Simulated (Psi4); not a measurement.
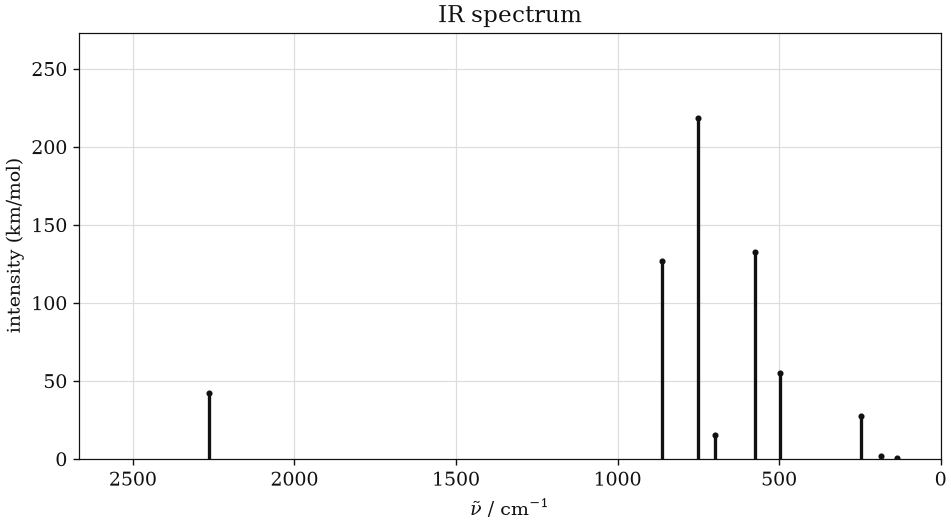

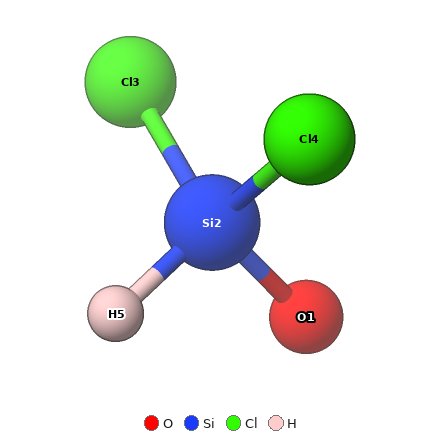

Infrared spectrum of SiHOCl₂, SMILES [O][SiH](Cl)Cl, doublet. Unscaled harmonic wavenumbers and double-harmonic intensities, B3LYP/pcseg-1, Psi4 1.11, at a geometry relaxed at this level, isolated molecule.

> Which lines are the most intense?

749.9 cm⁻¹ (218.6 km/mol), 573.2 cm⁻¹ (132.7 km/mol) and 863.7 cm⁻¹ (126.9 km/mol).

> Which is the highest mode?

2265.5 cm⁻¹ (42.3 km/mol).

Known limits of this run: double-zeta basis.

Run time: the Psi4 run behind this (5 atoms in its input) took 6.2 min on one thread of Intel Xeon Platinum 8259CL (Skylake/Cascade Lake). The host was shared with other jobs, which can slow a run.
